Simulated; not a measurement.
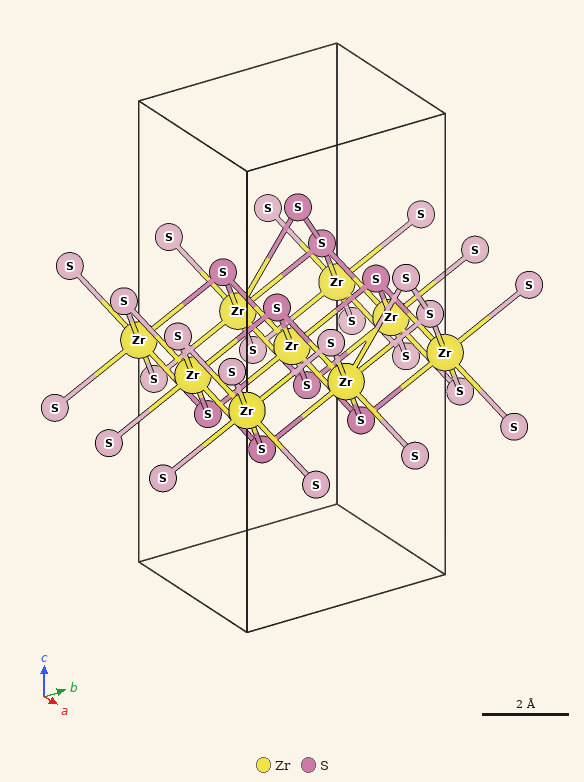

Fig. 1: The input geometry (ball-and-stick view of the cell of the calculation, with the vacuum cut short, seen slightly off an axis; neighbours outside the cell are drawn fainter). An atom can appear more than once, as a periodic image.

**Zr4S9: geometry relaxation (part 1 of 4)**

The run: geometry relaxation of Zr4S9 (slab, 13 atoms in the cell). Method and program: DFT PBE+D3(BJ), scalar-relativistic, plane waves, PAW, PAW set soft_1, spin-polarised.

The input holds or restrains some coordinates. Forces given for the steps count only the free coordinates.

The input:
```yaml
crystal:
  lattice:
    - [7.2984880659, -1.0e-10, 0.0]
    - [-3.6492440329, 6.3206760743, 0.0]
    - [0.0, 0.0, 18.4173087235]
  atoms:
    - { symbol: Zr, position: [0.0, 0.0, 0.296387189] }
    - { symbol: Zr, position: [0.0, 0.5, 0.296387189] }
    - { symbol: Zr, position: [0.5, 0.0, 0.296387189] }
    - { symbol: Zr, position: [0.5, 0.5, 0.296387189] }
    - { symbol: S, position: [0.1666666667, 0.3333333333, 0.3755873796] }
    - { symbol: S, position: [0.1666666667, 0.8333333333, 0.3755873796] }
    - { symbol: S, position: [0.6666666667, 0.3333333333, 0.3755873796] }
    - { symbol: S, position: [0.6666666667, 0.8333333333, 0.3755873796] }
    - { symbol: S, position: [0.3333333333, 0.1666666667, 0.2171869984] }
    - { symbol: S, position: [0.3333333333, 0.6666666667, 0.2171869984] }
    - { symbol: S, position: [0.8333333333, 0.1666666667, 0.2171869984] }
    - { symbol: S, position: [0.8333333333, 0.6666666667, 0.2171869984] }
    - { symbol: S, position: [0.25, 0.6666666667, 0.4433189298], spin: 2.0 }
basis:
  ecutwfc: 420
kpoints:
  mp_grid: { grid: [6, 6, 1] }
hamiltonian:
  xc: pbe
  pseudopotentials: { kind: paw, paw: { folder: soft_1 } }
  dispersion: d3bj
scf:
  occupations: { method: gaussian, width: 0.05 }
output:
  forces: true
  eigenvalues: true
  populations: true
  write_density: true
  write_potential: true
  elf: true
  volumetric_format: npy
magnetization:
  spin_polarized: true
relax:
  adjacent_minimum: "off"
  f_tol: 0.025
  max_steps: 16
  constraints:
    - { sites: [0, 1, 2, 3, 4, 5, 6, 7, 8, 9, 10, 11] }
    - { sites: [12], fix: xy }
efield:
  axis: 3
  dipole_correction: true
  ramp_width: 0.04
```

Launched with:
```bash
dft run input.yaml --threads 4 --pin off --max-ram 12288MiB --backend cpu --events-out ev --progress --plain --runs-dir out
```

Log:
```
Engine: dft, x86_64-unknown-linux-gnu
Pseudopotentials: kind: paw
Pseudopotential: Zr, paw, valence charge 12, recommended cutoff 420 eV (normal), [file]
Pseudopotential: S, paw, valence charge 6, recommended cutoff 420 eV (normal), [file]
Functional definition: PBE
  parameter kappa = 0.804
  parameter beta = 0.06672455060314922
  exchange = pbe_x(kappa = kappa, mu = beta*pi^2/3)
  correlation = pbe_c(beta = beta)
Crystal: 13 atoms, lattice volume = 849.616 Å³
Basis set: ecut = 420 eV, 16657 PW (Γ), exchange–correlation on 100×100×250 points (8 copies of the dense FFT grid, shifted against one another)
Bands: 65, of which v1, the nominal top of the filled ones, is band 51 counted from 1 (50 counted from 0)
Symmetry: 1 space group operations
k-points: 20 of 36 (time reversal used)
Non-local potential: Zr, projectors of the file, l = 0: 3, l = 1: 2, l = 2: 2, l = 3: 1
Non-local potential: S, projectors of the file, l = 0: 2, l = 1: 2, l = 2: 1
PAW form: soft (Blöchl's): semilocal exchange-correlation on the pseudo side does not see the compensation charge
PAW one-centre angular grid: Zr, 590 points (default); XC on 64 Gauss nodes
PAW one-centre angular grid: S, 110 points (default); XC on 64 Gauss nodes
Initial density: superposition of atomic densities (neutral atoms: chi_scale 0, normalization atom)
Starting moments: Σ|m| = 2 μB on 1 of 13 sites
Initial wavefunctions: pseudopotential atomic-orbital guess
Functional: x = pbe(κ = 0.804, μ = 0.2195149727645171), c = pbe(β = 0.06672455060314922)
SCF iter   1: F=—  HF=-24875.401639 eV  |F-HF|=—  |Δ(HF+E_count)|=         —  Δρ=1.56e-2 (↑1.56e-2 ↓1.38e-2)  dr2=1.18e1  dr2_m=2.06e-1  M=0.724 μB ∫|m|=1.317 μB  β_m=0.47  ethr=3.10e-3  p=-0.000 e·Å  D=-3.12e-8 V/Å  ΔV_dip=0.00 eV  dr2_dipole=3.61e-1  V_vac-E_F(+/−)=6.08/6.08 eV  ⟨swp⟩=9.4  Hψ=13852  notcnv=0  defer=7
Mixer restart at iter 1: flushing history
efield: sawtooth ramp at fractional position 0.8103 (placed from the atoms, in the widest stretch of the axis that holds none; the zero of the levels goes with the place), width 0.0400; the density the first Hamiltonian is built on has a dipole p = -0.000 e·Å; the dipole correction subtracts the counter field D = -3.12e-8 V/Å, which shifts the + side's vacuum level by +0.00 eV against the − side's; the planar-averaged density in the ramp window peaks in size at 7.0e-8 e/Å³
preconditioner: auto → LDOS  [metal: Δε(μ)=0.010 eV  Ē_g=8.177 eV  σ=0.050 eV  W_gap=0.11  n_scr=94 (ndim 8)  ℏωp=10.7 eV  f_vac=0.619  D(μ)=5.72/eV (n_scr^D=24)]
spin=Collinear: LDOS preconditioning applied to the charge; magnetization (m = ρ↑ − ρ↓) channel mixes plain (no charge-response kernel on spin).
SCF iter   2: F=—  HF=-24873.269480 eV  |F-HF|=—  |Δ(HF+E_count)|=    2.13e0  Δρ=9.72e-3 (↑9.72e-3 ↓8.77e-3)  dr2=3.81e0  dr2_m=1.04e-1  M=0.585 μB ∫|m|=1.133 μB  β_m=0.47  ethr=3.10e-3  p=0.013 e·Å  D=2.77e-3 V/Å  ΔV_dip=-0.05 eV  dr2_dipole=1.16e-1  V_vac-E_F(+/−)=5.59/5.64 eV  ⟨swp⟩=2.8  Hψ=4453  notcnv=0  defer=298
density mixer auto → msr1: a metal under ldos (density of states about μ 0.65 of a free-electron gas's, 94 screened modes)
SCF iter   3: F=—  HF=-24872.818794 eV  |F-HF|=—  |Δ(HF+E_count)|=   4.51e-1  Δρ=3.46e-3 (↑3.46e-3 ↓3.46e-3)  dr2=2.08e-1  dr2_m=2.01e-2  M=0.372 μB ∫|m|=0.800 μB  β_m=0.63  ethr=3.10e-3  p=0.064 e·Å  D=1.36e-2 V/Å  ΔV_dip=-0.25 eV  dr2_dipole=8.85e-4  V_vac-E_F(+/−)=5.09/5.34 eV  ⟨swp⟩=3.0  Hψ=4435  notcnv=0  defer=298
SCF iter   4: F=—  HF=-24873.008997 eV  |F-HF|=—  |Δ(HF+E_count)|=         —  Δρ=2.32e-3 (↑1.64e-3 ↓2.32e-3)  dr2=8.94e-2  dr2_m=2.28e-2  M=0.108 μB ∫|m|=0.361 μB  β_m=0.63  ethr=2.03e-4  p=0.067 e·Å  D=1.43e-2 V/Å  ΔV_dip=-0.26 eV  dr2_dipole=4.93e-3  V_vac-E_F(+/−)=5.08/5.34 eV  ⟨swp⟩=2.5  Hψ=4609  notcnv=0  defer=305
SCF iter   5: F=—  HF=-24872.996271 eV  |F-HF|=—  |Δ(HF+E_count)|=   1.27e-2  Δρ=9.81e-4 (↑6.44e-4 ↓9.81e-4)  dr2=9.72e-3  dr2_m=4.37e-3  M=0.093 μB ∫|m|=0.268 μB  β_m=0.81  ethr=8.77e-5  p=0.055 e·Å  D=1.17e-2 V/Å  ΔV_dip=-0.22 eV  dr2_dipole=8.00e-4  V_vac-E_F(+/−)=5.13/5.34 eV  ⟨swp⟩=2.2  Hψ=4035  notcnv=0  defer=305
SCF iter   6: F=—  HF=-24872.999876 eV  |F-HF|=—  |Δ(HF+E_count)|=   3.61e-3  Δρ=4.50e-4 (↑3.88e-4 ↓4.50e-4)  dr2=9.70e-3  dr2_m=8.15e-4  M=0.074 μB ∫|m|=0.172 μB  β_m=0.68  ethr=9.53e-6  p=0.052 e·Å  D=1.10e-2 V/Å  ΔV_dip=-0.20 eV  dr2_dipole=1.86e-3  V_vac-E_F(+/−)=5.17/5.37 eV  ⟨swp⟩=2.6  Hψ=4404  notcnv=0  defer=305
SCF iter   7: F=—  HF=-24872.998760 eV  |F-HF|=—  |Δ(HF+E_count)|=   1.12e-3  Δρ=1.86e-4 (↑1.67e-4 ↓1.86e-4)  dr2=2.33e-4  dr2_m=2.16e-4  M=0.069 μB ∫|m|=0.139 μB  β_m=0.73  ethr=9.51e-6  p=0.038 e·Å  D=8.19e-3 V/Å  ΔV_dip=-0.15 eV  dr2_dipole=1.23e-7  V_vac-E_F(+/−)=5.21/5.36 eV  ⟨swp⟩=2.0  Hψ=3703  notcnv=0  defer=305
SCF iter   8: F=—  HF=-24872.999092 eV  |F-HF|=—  |Δ(HF+E_count)|=   3.33e-4  Δρ=9.27e-5 (↑9.09e-5 ↓9.27e-5)  dr2=8.16e-5  dr2_m=5.76e-5  M=0.058 μB ∫|m|=0.103 μB  β_m=0.75  ethr=2.29e-7  p=0.037 e·Å  D=7.91e-3 V/Å  ΔV_dip=-0.15 eV  dr2_dipole=1.08e-5  V_vac-E_F(+/−)=5.22/5.37 eV  ⟨swp⟩=3.0  Hψ=5920  notcnv=0  defer=305
SCF iter   9: F=—  HF=-24872.999206 eV  |F-HF|=—  |Δ(HF+E_count)|=   1.14e-4  Δρ=5.88e-5 (↑5.88e-5 ↓4.51e-5)  dr2=3.98e-5  dr2_m=1.82e-5  M=0.047 μB ∫|m|=0.076 μB  β_m=0.86  ethr=8.00e-8  p=0.035 e·Å  D=7.43e-3 V/Å  ΔV_dip=-0.14 eV  dr2_dipole=7.67e-6  V_vac-E_F(+/−)=5.23/5.36 eV  ⟨swp⟩=3.0  Hψ=5757  notcnv=0  defer=305
SCF iter  10: F=—  HF=-24872.999249 eV  |F-HF|=—  |Δ(HF+E_count)|=   4.23e-5  Δρ=3.77e-5 (↑3.77e-5 ↓3.15e-5)  dr2=2.39e-5  dr2_m=7.45e-6  M=0.038 μB ∫|m|=0.060 μB  β_m=0.82  ethr=3.90e-8  p=0.035 e·Å  D=7.50e-3 V/Å  ΔV_dip=-0.14 eV  dr2_dipole=1.86e-6  V_vac-E_F(+/−)=5.23/5.37 eV  ⟨swp⟩=3.4  Hψ=5342  notcnv=0  defer=305
SCF iter  11: F=—  HF=-24872.999269 eV  |F-HF|=—  |Δ(HF+E_count)|=   1.99e-5  Δρ=2.25e-5 (↑2.25e-5 ↓1.95e-5)  dr2=1.12e-5  dr2_m=2.79e-6  M=0.027 μB ∫|m|=0.040 μB  β_m=0.84  ethr=2.34e-8  p=0.035 e·Å  D=7.45e-3 V/Å  ΔV_dip=-0.14 eV  dr2_dipole=2.21e-6  V_vac-E_F(+/−)=5.23/5.37 eV  ⟨swp⟩=3.0  Hψ=5655  notcnv=0  defer=305
SCF iter  12: F=—  HF=-24872.999277 eV  |F-HF|=—  |Δ(HF+E_count)|=   8.53e-6  Δρ=1.34e-5 (↑1.34e-5 ↓1.31e-5)  dr2=3.63e-6  dr2_m=1.02e-6  M=0.017 μB ∫|m|=0.025 μB  β_m=0.76  ethr=1.09e-8  p=0.035 e·Å  D=7.53e-3 V/Å  ΔV_dip=-0.14 eV  dr2_dipole=1.27e-7  V_vac-E_F(+/−)=5.23/5.37 eV  ⟨swp⟩=3.0  Hψ=5702  notcnv=0  defer=305
SCF iter  13: F=—  HF=-24872.999279 eV  |F-HF|=—  |Δ(HF+E_count)|=   2.25e-6  Δρ=7.54e-6 (↑7.54e-6 ↓7.39e-6)  dr2=3.32e-7  dr2_m=4.03e-7  M=0.012 μB ∫|m|=0.017 μB  β_m=0.86  ethr=3.56e-9  p=0.036 e·Å  D=7.56e-3 V/Å  ΔV_dip=-0.14 eV  dr2_dipole=8.29e-9  V_vac-E_F(+/−)=5.23/5.37 eV  ⟨swp⟩=3.0  Hψ=5668  notcnv=0  defer=305
SCF iter  14: F=—  HF=-24872.999281 eV  |F-HF|=—  |Δ(HF+E_count)|=   2.02e-6  Δρ=4.38e-6 (↑4.38e-6 ↓3.44e-6)  dr2=3.62e-7  dr2_m=8.69e-8  M=0.005 μB ∫|m|=0.008 μB  β_m=0.75  ethr=3.25e-10  p=0.036 e·Å  D=7.57e-3 V/Å  ΔV_dip=-0.14 eV  dr2_dipole=4.76e-9  V_vac-E_F(+/−)=5.23/5.37 eV  ⟨swp⟩=4.0  Hψ=7220  notcnv=0  defer=305
SCF iter  15: F=-24872.999282 eV  HF=-24872.999282 eV  |F-HF|=2.03e-7  |Δ(HF+E_count)|=   3.05e-7  Δρ=2.09e-6 (↑2.09e-6 ↓1.73e-6)  dr2=2.38e-7  dr2_m=1.43e-8  M=0.003 μB ∫|m|=0.004 μB  ethr=3.25e-10  p=0.036 e·Å  D=7.58e-3 V/Å  ΔV_dip=-0.14 eV  dr2_dipole=3.77e-8  V_vac-E_F(+/−)=5.23/5.37 eV  ⟨swp⟩=21.6  Hψ=27286  notcnv=0
WARN: the starting moments were not kept: the SCF closed with an absolute magnetisation of 3.9e-3 μB, where they sum to 2 μB in size (1 site). That is at most 0.1 of that sum. Measured as dr2_m measures the in/out step, that magnetisation stands 1.9e-6 eV from none, at or under the dr2_threshold of 1.6e-5 eV: it is no larger than a step whose dr2_m would equal this threshold. The system may hold no moment; this SCF shows only that its start led to no more than that. To try another start: raise the starting moments (crystal.atoms[].spin, magnetization.per_species, magnetization.initial_magnetization, or on a non-collinear deck that types none of these the spinor_matrix: blocks that start its atoms; where the total moment is fixed, keep their sum and leave initial_magnetization as it is; typed ones take the place of any that the run laid by itself, positive ones on a crystal's lanthanoids without a Hubbard term where scf.initial_density.shell_occupations: [] is typed) or, if the notice of its spin-set hold's release reads "site moments contracting" or "site moments show no strong build", lengthen the hold (scf.mixing.spin_hold: { on: { confirm: 4 } }). Each may lead to a state that holds a moment. A second SCF, from the converged charge density, with the starting moments and any scf.initial_density.shell_occupations laid on it anew, would have followed, and was not run: the deck does not ask for one (magnetization.retry_lost_moments is false, the default). To let it run, set magnetization.retry_lost_moments: true and run the deck again, where that key's refused combinations let it; where memory then withholds it, that run's warning says so.
SCF 1 converged in 15 iterations: F = -24872.999282 eV  dr2 = 2.38e-7
  greatest PAW one-centre occupation: 0.997 electrons in one spin orbital (limit 2), on the Zr atom at site 2 (counted from 0), in its partial waves of l = 0
relax step   1: F+E_penalty+E_count = -24872.99928159 eV  Δ(F+E_penalty+E_count) = +0.000e0 eV  max|allowed force component| = 9.310e-1 eV/Å  Δτ_max = 0.0000 Å  (15 SCF iters, dr2 threshold 1.56e-5 eV, accepted)
Initial density: handed on by an earlier stage of this run
Starting moments: Σ|m| = 2 μB on 1 of 13 sites; this step starts from the density that it was given
Initial wavefunctions: those handed on with the density
iter 1 solved again at ethr=7.14e-5 eV; its pass at ethr=3.10e-3 eV (dr2=7.28e-2 eV) is discarded
```

Timing: the PBE+D3(BJ) relaxation behind this (13 atoms in its input) took 3.9 min (wall time) on 4 threads of Intel Xeon 6975P-C (Granite Rapids), with a peak memory of 2.6 GiB. The host was shared, so the time is rough. The program was a development build.
